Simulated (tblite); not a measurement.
## Run report: C3H10OS2Si, geometry relaxation

- system: C3H10OS2Si, SMILES CO[SiH2]SCCS
- method: GFN2-xTB geometry optimisation, gas phase (tblite 0.8.0)

It belongs to a series of runs on one base structure; here: O replaced by S.

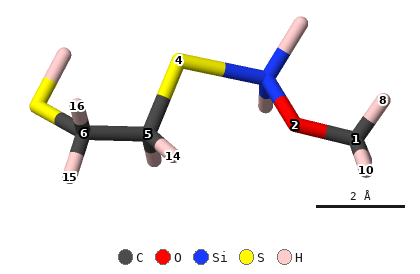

The structure as given in the input (stick view, seen at a tilt; atoms are numbered from 1 in the order of the input).

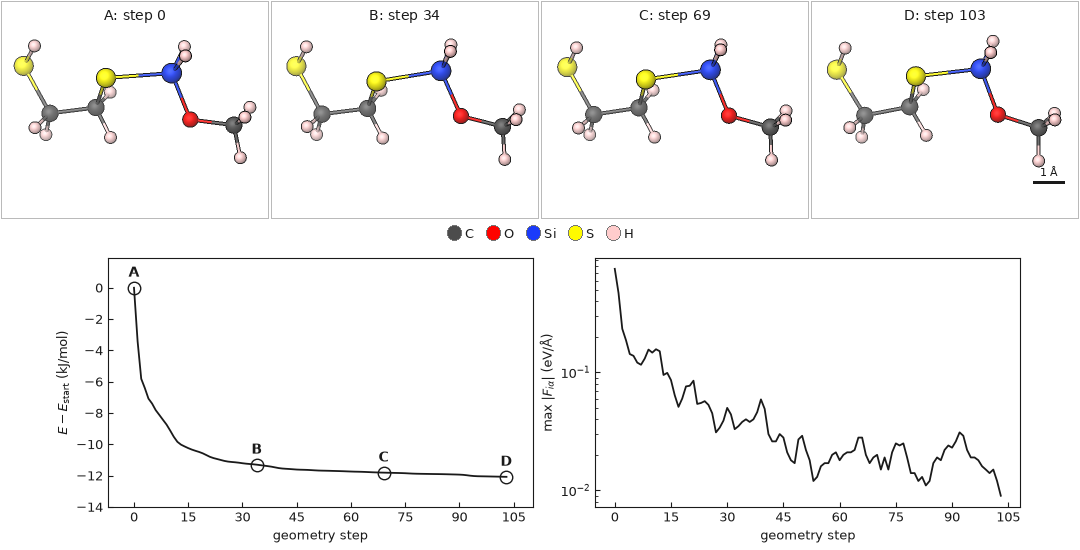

Frames of the relaxation (ball-and-stick view, seen at a tilt) above the curves, on which the letters mark them (steps are counted from 0).

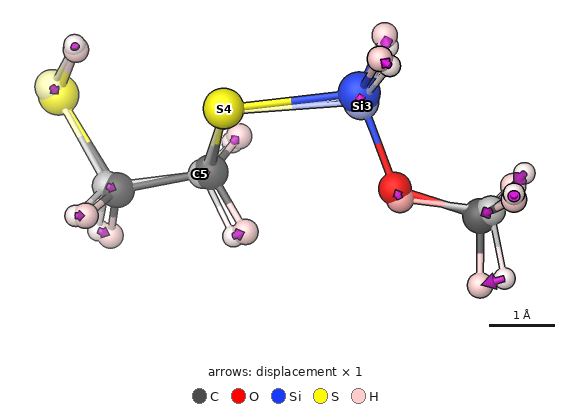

Start (faint) and end (solid) with the displacements as pink arrows, at true length (ball-and-stick view, seen at a tilt). The two geometries are laid on each other by the best rigid fit. After 103 geometry steps the energy has fallen by 12.1 kJ/mol. The largest force component goes from 0.75 to 0.009 eV/Å. The largest move after the best rigid fit is that of H10, 0.40 Å. By element the largest moves are H 0.40 Å, C 0.22 Å, O 0.18 Å, S 0.18 Å, Si 0.17 Å. Among the contacts that change: C1–O2 1.432 → 1.397 Å, O2–Si3 1.643 → 1.616 Å, Si3–H12 1.477 → 1.452 Å, Si3–H11 1.481 → 1.461 Å. Among the angles that change: C1–O2–Si3 118.3° → 128.1°, O2–Si3–S4 107.6° → 103.6°, O2–Si3–H12 110.3° → 113.9°. (Atoms are counted from 1 in the order of the input.)

The input that produced these results follows, with the program's output.

## The input
```
{"job": {"kind": "relax", "xc": "GFN2-xTB", "basis": "xTB"}, "charge": 0, "multiplicity": 1}
C      3.353400     0.163700     0.515100
O      1.932900     0.346200     0.524200
Si     1.148200     0.425500    -0.917100
S     -0.905800     0.908400    -0.511800
C     -1.359300    -0.346700     0.759100
C     -2.829700    -0.241900     1.170000
S     -3.978300    -0.716200    -0.156400
H      3.850800     1.013000     0.027300
H      3.627700    -0.779500     0.032100
H      3.691600     0.126300     1.556400
H      1.205800    -0.889400    -1.596500
H      1.737800     1.482600    -1.764100
H     -1.145500    -1.349400     0.384100
H     -0.727600    -0.181300     1.632900
H     -3.008400    -0.904700     2.020100
H     -3.070600     0.774600     1.518100
H     -3.530000     0.180700    -1.043900
```

The first line tells a small driver script what to run in tblite; the rest is the geometry in Å.

Launch command:
```bash
OMP_NUM_THREADS=1 python <driver script> task.json out
```

## Log
```
step      E/eV     max force
  0    -649.53254    1.049
  1    -649.56803    0.579
  2    -649.59280    0.250
  3    -649.59897    0.205
  4    -649.60592    0.199
  5    -649.60918    0.194
  6    -649.61354    0.157
  7    -649.61670    0.124
  8    -649.61992    0.134
  9    -649.62309    0.158
 10    -649.62702    0.179
 11    -649.63117    0.175
 12    -649.63452    0.152
 13    -649.63639    0.107
 14    -649.63758    0.112
 15    -649.63869    0.098
 16    -649.63966    0.085
 17    -649.64047    0.068
 18    -649.64122    0.065
 19    -649.64212    0.076
 20    -649.64328    0.083
 21    -649.64446    0.085
 22    -649.64529    0.058
 23    -649.64591    0.075
 24    -649.64654    0.070
 25    -649.64716    0.071
 26    -649.64760    0.050
 27    -649.64786    0.038
 28    -649.64807    0.037
 29    -649.64834    0.043
 30    -649.64869    0.051
 31    -649.64898    0.045
 32    -649.64920    0.045
 33    -649.64940    0.045
 34    -649.64966    0.054
 35    -649.64998    0.053
 36    -649.65030    0.042
 37    -649.65061    0.049
 38    -649.65097    0.055
 39    -649.65143    0.060
 40    -649.65189    0.051
 41    -649.65219    0.036
 42    -649.65236    0.032
 43    -649.65251    0.034
 44    -649.65269    0.038
 45    -649.65287    0.030
 46    -649.65297    0.024
 47    -649.65303    0.023
 48    -649.65311    0.021
 49    -649.65324    0.029
 50    -649.65339    0.030
 51    -649.65352    0.023
 52    -649.65359    0.019
 53    -649.65364    0.015
 54    -649.65370    0.019
 55    -649.65377    0.021
 56    -649.65384    0.020
 57    -649.65391    0.018
 58    -649.65399    0.020
 59    -649.65409    0.021
 60    -649.65418    0.024
 61    -649.65426    0.025
 62    -649.65431    0.025
 63    -649.65437    0.024
 64    -649.65446    0.025
 65    -649.65457    0.033
 66    -649.65468    0.029
 67    -649.65477    0.021
 68    -649.65485    0.021
 69    -649.65491    0.021
 70    -649.65497    0.024
 71    -649.65503    0.017
 72    -649.65509    0.020
 73    -649.65514    0.017
 74    -649.65521    0.021
 75    -649.65530    0.026
 76    -649.65543    0.026
 77    -649.65555    0.026
 78    -649.65563    0.019
 79    -649.65568    0.014
 80    -649.65572    0.015
 81    -649.65576    0.013
 82    -649.65580    0.015
 83    -649.65584    0.011
 84    -649.65587    0.013
 85    -649.65591    0.018
 86    -649.65596    0.020
 87    -649.65602    0.020
 88    -649.65609    0.023
 89    -649.65615    0.025
 90    -649.65623    0.024
 91    -649.65637    0.028
 92    -649.65663    0.034
 93    -649.65694    0.036
 94    -649.65717    0.029
 95    -649.65729    0.020
 96    -649.65734    0.019
 97    -649.65738    0.018
 98    -649.65743    0.016
 99    -649.65748    0.020
100    -649.65753    0.021
101    -649.65758    0.022
102    -649.65765    0.017
103    -649.65769    0.010
```

## Trajectory as extended XYZ (Å, eV, eV/Å), 13 of the 104 frames kept, from step=0 to step=103
```
17
Properties=species:S:1:pos:R:3:forces:R:3 step=0 energy=-649.53254
C     3.3534    0.1637    0.5151   -0.4780   0.1670   0.4770
O     1.9329    0.3462    0.5242    0.7190  -0.1190  -0.7540
Si    1.1482    0.4255   -0.9171    0.2140  -0.0620   0.1520
S    -0.9058    0.9084   -0.5118    0.2220  -0.1240   0.0530
C    -1.3593   -0.3467    0.7591   -0.1910  -0.1350   0.2330
C    -2.8297   -0.2419    1.1700    0.4420   0.4220   0.2760
S    -3.9783   -0.7162   -0.1564    0.0590   0.0850  -0.0730
H     3.8508    1.0130    0.0273   -0.1950  -0.3130  -0.0190
H     3.6277   -0.7795    0.0321   -0.1100   0.2480  -0.0630
H     3.6916    0.1263    1.5564   -0.1710   0.0120  -0.1170
H     1.2058   -0.8894   -1.5965   -0.0540   0.2970   0.1730
H     1.7378    1.4826   -1.7641   -0.3450  -0.2440   0.2330
H    -1.1455   -1.3494    0.3841   -0.0630   0.1020  -0.1990
H    -0.7276   -0.1813    1.6329   -0.0060   0.1410  -0.0140
H    -3.0084   -0.9047    2.0201   -0.0760  -0.1660  -0.2090
H    -3.0706    0.7746    1.5181    0.0770  -0.1820  -0.3160
H    -3.5300    0.1807   -1.0439   -0.0450  -0.1300   0.1680
17
Properties=species:S:1:pos:R:3:forces:R:3 step=9 energy=-649.62309
C     3.3456    0.1632    0.5351    0.0330  -0.0200  -0.0030
O     1.9577    0.3381    0.4857   -0.0240  -0.0050  -0.1560
Si    1.1492    0.4070   -0.9172   -0.0830   0.0160  -0.0920
S    -0.8791    0.9108   -0.4812    0.0560   0.0070   0.0270
C    -1.3410   -0.3506    0.7787    0.0200   0.0110  -0.0540
C    -2.7965   -0.2261    1.1758   -0.0440  -0.0490  -0.0350
S    -3.9542   -0.7192   -0.1477    0.0500  -0.0080  -0.0080
H     3.8560    0.9889    0.0304   -0.0390  -0.0350   0.0920
H     3.6365   -0.7659    0.0358   -0.0230   0.0380   0.1000
H     3.6365    0.1314    1.5836    0.0500  -0.0110  -0.0060
H     1.1867   -0.8931   -1.5941   -0.0160   0.0780   0.0500
H     1.6350    1.4893   -1.7648   -0.0870  -0.0590   0.0140
H    -1.1538   -1.3352    0.3514    0.0720   0.0010   0.0310
H    -0.7035   -0.1756    1.6465   -0.0110  -0.0800  -0.0370
H    -3.0189   -0.9209    1.9859    0.0300   0.0720   0.0960
H    -3.0389    0.7933    1.4711    0.0000   0.0040   0.0410
H    -3.5241    0.1766   -1.0254    0.0170   0.0400  -0.0580
17
Properties=species:S:1:pos:R:3:forces:R:3 step=17 energy=-649.64047
C     3.3417    0.1571    0.5512   -0.0200   0.0010  -0.0160
O     1.9573    0.3344    0.4404   -0.0100   0.0200   0.0010
Si    1.1247    0.4059   -0.9460    0.0300   0.0180  -0.0030
S    -0.8755    0.9350   -0.4430    0.0280   0.0060  -0.0110
C    -1.3228   -0.3596    0.7796    0.0060   0.0240   0.0060
C    -2.7788   -0.2260    1.1749   -0.0160  -0.0240  -0.0130
S    -3.9173   -0.7253   -0.1617   -0.0070  -0.0150   0.0070
H     3.8661    0.9842    0.0663    0.0100  -0.0470   0.0390
H     3.6483   -0.7782    0.0754   -0.0020   0.0430   0.0390
H     3.6009    0.1310    1.6108   -0.0450   0.0030  -0.0510
H     1.1543   -0.9006   -1.6012   -0.0400   0.0380  -0.0160
H     1.5374    1.5014   -1.8075    0.0320  -0.0360  -0.0350
H    -1.1247   -1.3342    0.3325   -0.0270   0.0250   0.0260
H    -0.6856   -0.2107    1.6510    0.0200  -0.0310   0.0070
H    -3.0064   -0.8925    2.0072   -0.0080  -0.0120  -0.0030
H    -3.0174    0.8000    1.4548    0.0250  -0.0090  -0.0030
H    -3.5090    0.1902   -1.0349    0.0250  -0.0040   0.0250
17
Properties=species:S:1:pos:R:3:forces:R:3 step=26 energy=-649.64760
C     3.3275    0.1579    0.5655   -0.0100   0.0000  -0.0130
O     1.9514    0.3571    0.4096    0.0040   0.0090  -0.0030
Si    1.1180    0.4226   -0.9741    0.0170  -0.0100   0.0000
S    -0.8673    0.9566   -0.4187    0.0030   0.0010   0.0080
C    -1.3106   -0.3617    0.7851    0.0070   0.0000  -0.0020
C    -2.7669   -0.2299    1.1803   -0.0090  -0.0140  -0.0010
S    -3.8970   -0.7347   -0.1611    0.0040   0.0130   0.0160
H     3.8838    0.9736    0.0975   -0.0070  -0.0320   0.0280
H     3.6378   -0.7840    0.1061   -0.0210   0.0300   0.0260
H     3.5469    0.1328    1.6339   -0.0210   0.0020  -0.0450
H     1.0995   -0.8816   -1.6290   -0.0030  -0.0260   0.0000
H     1.5431    1.4816   -1.8741    0.0020   0.0040   0.0140
H    -1.1237   -1.3315    0.3249    0.0090   0.0130  -0.0320
H    -0.6686   -0.2408    1.6575    0.0050   0.0270  -0.0010
H    -3.0006   -0.8927    2.0134    0.0190  -0.0090   0.0110
H    -3.0037    0.7984    1.4516   -0.0020  -0.0060   0.0190
H    -3.4768    0.1885   -1.0186    0.0030  -0.0040  -0.0240
17
Properties=species:S:1:pos:R:3:forces:R:3 step=34 energy=-649.64966
C     3.3147    0.1589    0.5695    0.0070  -0.0110   0.0040
O     1.9436    0.3729    0.3968    0.0210  -0.0160   0.0030
Si    1.1136    0.4193   -0.9887    0.0110   0.0190   0.0200
S    -0.8616    0.9712   -0.4135   -0.0300   0.0090  -0.0170
C    -1.3036   -0.3554    0.7819    0.0080   0.0110  -0.0110
C    -2.7585   -0.2334    1.1853   -0.0120  -0.0030  -0.0150
S    -3.8946   -0.7298   -0.1553    0.0100   0.0010   0.0210
H     3.8908    0.9665    0.1106   -0.0380  -0.0360   0.0120
H     3.6192   -0.7884    0.1177   -0.0110   0.0310   0.0210
H     3.5173    0.1340    1.6408   -0.0040  -0.0050  -0.0240
H     1.0832   -0.8908   -1.6340    0.0030   0.0040   0.0150
H     1.5506    1.4761   -1.8845   -0.0130  -0.0030  -0.0210
H    -1.1151   -1.3185    0.3085    0.0110   0.0010   0.0050
H    -0.6605   -0.2363    1.6538    0.0120  -0.0010  -0.0070
H    -2.9844   -0.9037    2.0154    0.0170  -0.0090  -0.0170
H    -2.9987    0.7905    1.4689    0.0010   0.0080   0.0100
H    -3.4630    0.1790   -1.0235    0.0090   0.0000   0.0030
17
Properties=species:S:1:pos:R:3:forces:R:3 step=43 energy=-649.65251
C     3.2881    0.1507    0.5825    0.0070   0.0000   0.0070
O     1.9230    0.3848    0.3924    0.0200   0.0040  -0.0010
Si    1.1029    0.4309   -0.9988    0.0090  -0.0030   0.0090
S    -0.8708    0.9972   -0.4310   -0.0060   0.0030  -0.0110
C    -1.2883   -0.3351    0.7651    0.0050   0.0040  -0.0060
C    -2.7380   -0.2359    1.1903   -0.0100  -0.0240  -0.0100
S    -3.8902   -0.7202   -0.1400    0.0100  -0.0070   0.0010
H     3.8797    0.9477    0.1264   -0.0160  -0.0200   0.0050
H     3.5870   -0.8028    0.1409   -0.0260   0.0210   0.0060
H     3.4776    0.1287    1.6559   -0.0020  -0.0010  -0.0080
H     1.0648   -0.8919   -1.6162   -0.0060  -0.0040  -0.0110
H     1.5472    1.4634   -1.9189   -0.0050   0.0020   0.0060
H    -1.0919   -1.2936    0.2850   -0.0090  -0.0020   0.0060
H    -0.6363   -0.2156    1.6305    0.0130   0.0150  -0.0090
H    -2.9392   -0.9339    2.0032   -0.0040   0.0060   0.0230
H    -2.9878    0.7770    1.5066    0.0170  -0.0120  -0.0120
H    -3.4345    0.1606   -1.0244    0.0040   0.0180   0.0040
17
Properties=species:S:1:pos:R:3:forces:R:3 step=52 energy=-649.65359
C     3.2726    0.1478    0.5911   -0.0020  -0.0030  -0.0050
O     1.9115    0.3988    0.3940    0.0010  -0.0040  -0.0100
Si    1.0974    0.4340   -1.0014    0.0000   0.0070  -0.0070
S    -0.8806    0.9996   -0.4492    0.0010   0.0030  -0.0040
C    -1.2796   -0.3301    0.7557    0.0130  -0.0020   0.0050
C    -2.7261   -0.2423    1.1931    0.0050  -0.0020  -0.0080
S    -3.8768   -0.7248   -0.1385   -0.0030  -0.0010   0.0020
H     3.8762    0.9339    0.1335   -0.0070   0.0030   0.0030
H     3.5586   -0.8098    0.1516   -0.0080  -0.0070   0.0080
H     3.4591    0.1262    1.6649   -0.0090   0.0000  -0.0070
H     1.0529   -0.8907   -1.6159    0.0130   0.0020   0.0070
H     1.5442    1.4609   -1.9256    0.0060   0.0080   0.0000
H    -1.0790   -1.2889    0.2782   -0.0100  -0.0090   0.0040
H    -0.6178   -0.1988    1.6113    0.0040   0.0030   0.0180
H    -2.9196   -0.9411    2.0076    0.0030   0.0050  -0.0040
H    -2.9777    0.7693    1.5113    0.0030  -0.0050  -0.0030
H    -3.4223    0.1681   -1.0122   -0.0110   0.0020   0.0010
17
Properties=species:S:1:pos:R:3:forces:R:3 step=60 energy=-649.65418
C     3.2563    0.1436    0.5950   -0.0010  -0.0030   0.0050
O     1.9000    0.4084    0.3881   -0.0090   0.0010   0.0050
Si    1.0952    0.4410   -1.0123    0.0060  -0.0020  -0.0020
S    -0.8848    0.9965   -0.4607    0.0050   0.0180  -0.0140
C    -1.2684   -0.3284    0.7532    0.0030  -0.0070   0.0030
C    -2.7137   -0.2453    1.1934   -0.0030   0.0030   0.0020
S    -3.8656   -0.7303   -0.1354   -0.0120  -0.0040  -0.0050
H     3.8703    0.9217    0.1385    0.0070   0.0010  -0.0060
H     3.5336   -0.8199    0.1638    0.0020  -0.0060  -0.0030
H     3.4346    0.1256    1.6697    0.0010   0.0010   0.0140
H     1.0580   -0.8895   -1.6148    0.0120   0.0110  -0.0170
H     1.5480    1.4702   -1.9318   -0.0060  -0.0080  -0.0020
H    -1.0680   -1.2896    0.2813    0.0090  -0.0120  -0.0070
H    -0.6045   -0.1899    1.6062    0.0040   0.0070   0.0090
H    -2.9021   -0.9445    2.0084   -0.0070   0.0020   0.0040
H    -2.9679    0.7657    1.5104   -0.0020   0.0020   0.0110
H    -3.4280    0.1768   -1.0032   -0.0110  -0.0050   0.0020
17
Properties=species:S:1:pos:R:3:forces:R:3 step=69 energy=-649.65491
C     3.2387    0.1372    0.6029    0.0040  -0.0040   0.0020
O     1.8870    0.4171    0.3869    0.0000  -0.0030  -0.0070
Si    1.0980    0.4481   -1.0226    0.0020   0.0000  -0.0080
S    -0.8872    0.9901   -0.4785   -0.0010   0.0100  -0.0190
C    -1.2572   -0.3261    0.7498   -0.0050  -0.0020   0.0040
C    -2.7019   -0.2481    1.1939   -0.0110   0.0020   0.0080
S    -3.8615   -0.7389   -0.1262   -0.0100  -0.0050  -0.0030
H     3.8648    0.9027    0.1414    0.0070   0.0040   0.0040
H     3.5051   -0.8331    0.1799    0.0060  -0.0090   0.0050
H     3.4112    0.1256    1.6787    0.0050   0.0030   0.0060
H     1.0848   -0.8779   -1.6359   -0.0030   0.0030  -0.0050
H     1.5510    1.4794   -1.9391   -0.0010   0.0070   0.0050
H    -1.0475   -1.2900    0.2870   -0.0090  -0.0060  -0.0030
H    -0.5929   -0.1725    1.6000    0.0030   0.0040   0.0060
H    -2.8883   -0.9456    2.0106    0.0140  -0.0140   0.0080
H    -2.9575    0.7615    1.5136   -0.0020   0.0130  -0.0050
H    -3.4535    0.1827   -0.9926    0.0000  -0.0030   0.0020
17
Properties=species:S:1:pos:R:3:forces:R:3 step=77 energy=-649.65555
C     3.2273    0.1290    0.6133    0.0090  -0.0080  -0.0040
O     1.8814    0.4189    0.3761   -0.0060  -0.0040   0.0020
Si    1.1015    0.4554   -1.0387    0.0060   0.0030   0.0000
S    -0.8913    0.9824   -0.5034   -0.0010  -0.0070   0.0020
C    -1.2510   -0.3206    0.7431   -0.0110  -0.0040   0.0050
C    -2.6934   -0.2488    1.1971   -0.0010   0.0020  -0.0030
S    -3.8623   -0.7503   -0.1117    0.0040   0.0000   0.0050
H     3.8688    0.8810    0.1516    0.0030   0.0220  -0.0090
H     3.4898   -0.8488    0.2065    0.0030  -0.0250  -0.0060
H     3.3886    0.1281    1.6910   -0.0140   0.0070   0.0100
H     1.1019   -0.8643   -1.6664   -0.0030   0.0080   0.0050
H     1.5503    1.4998   -1.9425    0.0040   0.0030   0.0070
H    -1.0405   -1.2898    0.2909    0.0030   0.0070  -0.0010
H    -0.5849   -0.1535    1.5899    0.0070  -0.0010  -0.0170
H    -2.8634   -0.9478    2.0170   -0.0090   0.0160  -0.0030
H    -2.9542    0.7608    1.5141    0.0060  -0.0100   0.0060
H    -3.4757    0.1805   -0.9782   -0.0010  -0.0100   0.0000
17
Properties=species:S:1:pos:R:3:forces:R:3 step=86 energy=-649.65596
C     3.2211    0.1220    0.6183   -0.0030  -0.0020   0.0040
O     1.8778    0.4138    0.3698   -0.0190  -0.0010   0.0060
Si    1.1041    0.4623   -1.0476   -0.0010  -0.0010  -0.0030
S    -0.8959    0.9750   -0.5209    0.0030   0.0040   0.0010
C    -1.2478   -0.3188    0.7376   -0.0010  -0.0040   0.0030
C    -2.6877   -0.2476    1.2002    0.0000   0.0020  -0.0070
S    -3.8629   -0.7593   -0.0990    0.0000   0.0020   0.0070
H     3.8683    0.8687    0.1553    0.0010   0.0080  -0.0080
H     3.4837   -0.8614    0.2242   -0.0020  -0.0070  -0.0070
H     3.3707    0.1320    1.6976    0.0070   0.0020   0.0130
H     1.1116   -0.8523   -1.6852   -0.0010   0.0040  -0.0050
H     1.5547    1.5186   -1.9367    0.0010  -0.0010   0.0050
H    -1.0361   -1.2901    0.2910   -0.0050  -0.0030  -0.0020
H    -0.5747   -0.1426    1.5765    0.0000  -0.0040   0.0040
H    -2.8547   -0.9423    2.0243    0.0110   0.0090  -0.0010
H    -2.9491    0.7624    1.5152    0.0070  -0.0020  -0.0040
H    -3.4901    0.1718   -0.9707    0.0030  -0.0060  -0.0040
17
Properties=species:S:1:pos:R:3:forces:R:3 step=94 energy=-649.65717
C     3.1998    0.1072    0.6313   -0.0020  -0.0030  -0.0080
O     1.8527    0.3775    0.3742    0.0060  -0.0020  -0.0010
Si    1.1093    0.4765   -1.0578    0.0090  -0.0010   0.0030
S    -0.9033    0.9579   -0.5545   -0.0020   0.0080   0.0020
C    -1.2402   -0.3233    0.7209   -0.0040   0.0060  -0.0110
C    -2.6719   -0.2325    1.2046    0.0180  -0.0040   0.0160
S    -3.8759   -0.7786   -0.0543    0.0220   0.0160   0.0110
H     3.8399    0.8480    0.1481   -0.0070  -0.0050   0.0100
H     3.4714   -0.8836    0.2609   -0.0050   0.0060   0.0020
H     3.3506    0.1451    1.7106   -0.0080   0.0030  -0.0160
H     1.1320   -0.8096   -1.7504    0.0160  -0.0020   0.0010
H     1.5797    1.5696   -1.8904   -0.0020  -0.0010   0.0000
H    -1.0434   -1.3006    0.2803   -0.0040   0.0060   0.0020
H    -0.5510   -0.1430    1.5466   -0.0210  -0.0110  -0.0130
H    -2.8239   -0.9016    2.0519   -0.0100  -0.0020   0.0060
H    -2.9191    0.7879    1.4971   -0.0140  -0.0070  -0.0160
H    -3.5136    0.1151   -0.9693    0.0070  -0.0050   0.0120
17
Properties=species:S:1:pos:R:3:forces:R:3 step=103 energy=-649.65769
C     3.1814    0.0974    0.6391    0.0010   0.0000  -0.0010
O     1.8365    0.3647    0.3707    0.0010   0.0090  -0.0030
Si    1.1119    0.4855   -1.0690    0.0020   0.0010   0.0000
S    -0.9068    0.9527   -0.5747   -0.0020  -0.0070   0.0010
C    -1.2347   -0.3225    0.7095   -0.0010   0.0010   0.0020
C    -2.6598   -0.2270    1.2105    0.0040   0.0010   0.0020
S    -3.8751   -0.7911   -0.0286    0.0080   0.0050   0.0020
H     3.8257    0.8307    0.1506   -0.0030  -0.0030   0.0020
H     3.4533   -0.8988    0.2841    0.0000   0.0050   0.0050
H     3.3245    0.1513    1.7184    0.0010  -0.0080  -0.0040
H     1.1570   -0.7878   -1.7837    0.0030  -0.0010   0.0000
H     1.5879    1.5955   -1.8758   -0.0030   0.0010   0.0000
H    -1.0452   -1.3017    0.2700   -0.0060   0.0020   0.0030
H    -0.5367   -0.1422    1.5270   -0.0020  -0.0030  -0.0070
H    -2.8018   -0.8829    2.0701   -0.0030   0.0000  -0.0020
H    -2.9083    0.7972    1.4874    0.0000   0.0000   0.0020
H    -3.5168    0.0909   -0.9559    0.0000  -0.0040  -0.0020
```

## Key numbers

```tsv
quantity	value
outcome	converged
total energy	−649.6577 eV
hardware	1 CPU thread, shared host
wall time	0.82 s
peak memory	0.18 GiB
```

Hardware: one thread of Arm Neoverse V1. The machine was shared with other jobs.
